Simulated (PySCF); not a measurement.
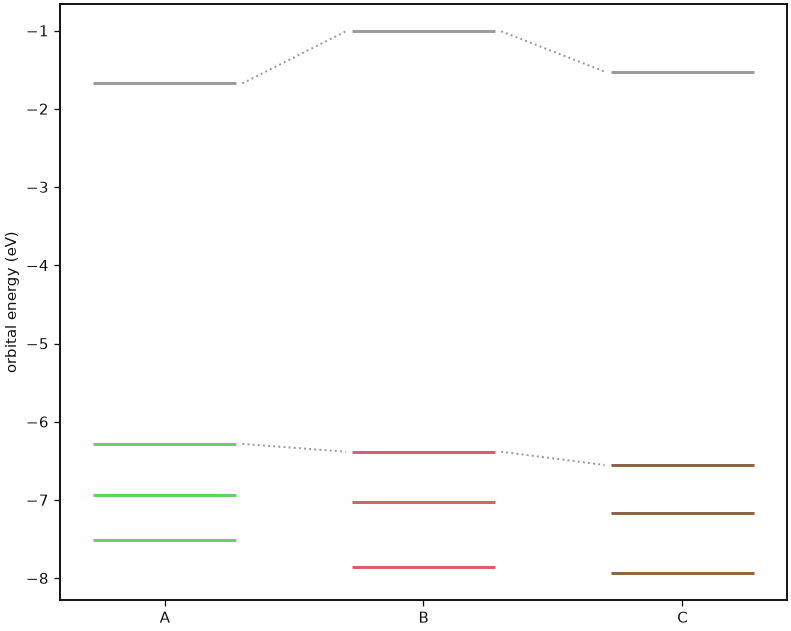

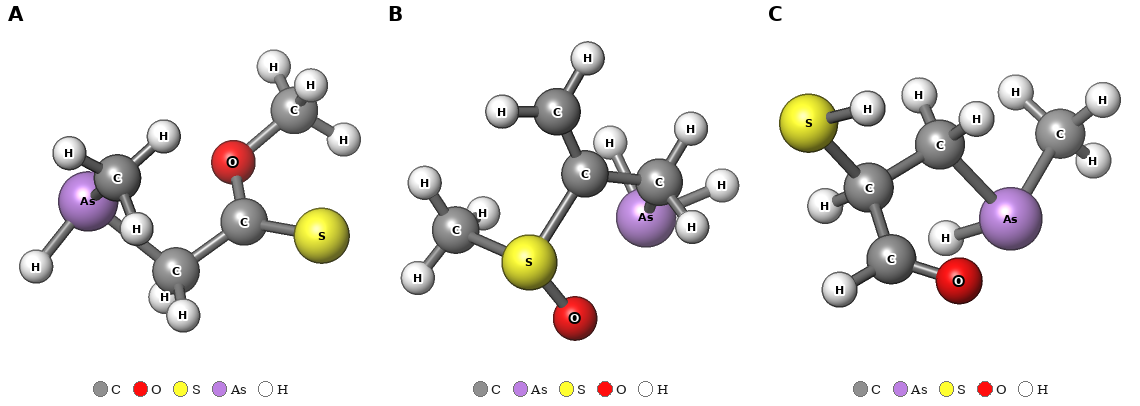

Related molecules: A is C₄H₉AsOS, SMILES COC(=S)C[AsH]C; B is C₄H₉AsOS, SMILES C=C(C[AsH2])[S@@](C)=O; C is C₄H₉AsOS, SMILES C[AsH]C[C@H](S)C=O. Frontier orbital energies, B3LYP/def2-SVPD with PySCF 2.14.0, at a GFN2-xTB geometry (no frequency check); drawn are at most three filled levels and, in grey, the LUMO with any level within 0.03 eV of it; dotted lines join the HOMOs and the LUMOs.

### What does the change do to the frontier levels?

From A to B the HOMO falls by 0.10 eV and the LUMO rises by 0.67 eV, so the separation goes from 4.61 to 5.38 eV. From A to C the HOMO falls by 0.27 eV and the LUMO rises by 0.15 eV, so the separation goes from 4.61 to 5.03 eV.

Caveats, for all or some of the runs: one conformer of a flexible molecule; the tight-binding geometry is rougher than a DFT one and adds to the error.

Time and hardware: 3 timed runs behind this (TDDFT B3LYP/def2-SVPD; inputs of 16 atoms) needed 54 to 65 s of wall time each, on one thread of Arm Neoverse V1. The hosts were shared with other jobs.
